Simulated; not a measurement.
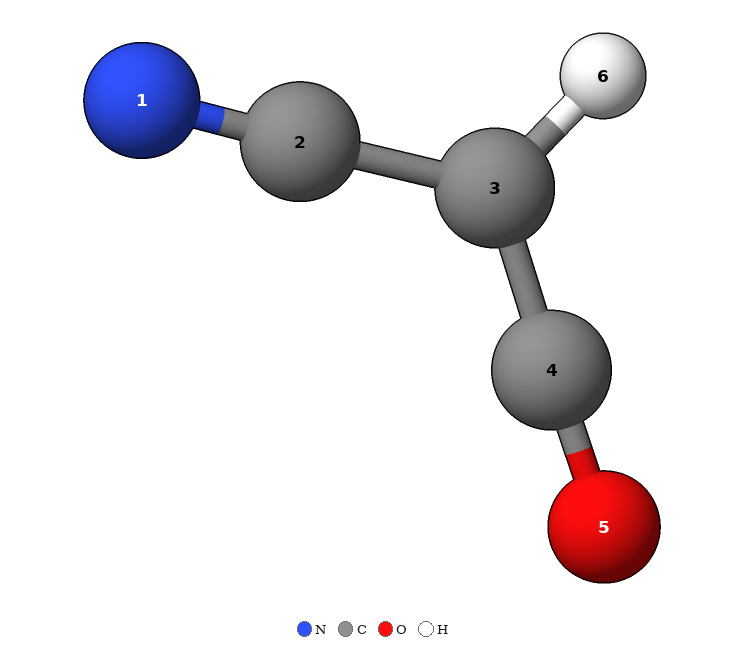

The atoms are numbered. The computed structure is the end point of a PBE0-D4/def2-TZVP optimisation.

List the bonds and their lengths.

```tsv
bond	length (Å)	order
N1–C2	1.153	triple
C2–C3	1.409	single
C3–C4	1.322	double
C3–H6	1.083	single
C4–O5	1.147	double
```

Run time: the PBE0-D4/def2-TZVP relaxation behind this (6 atoms in its input) needed 11 s of wall time on 4 threads of Arm Neoverse V1. The host was shared with other jobs. The program was a development build.
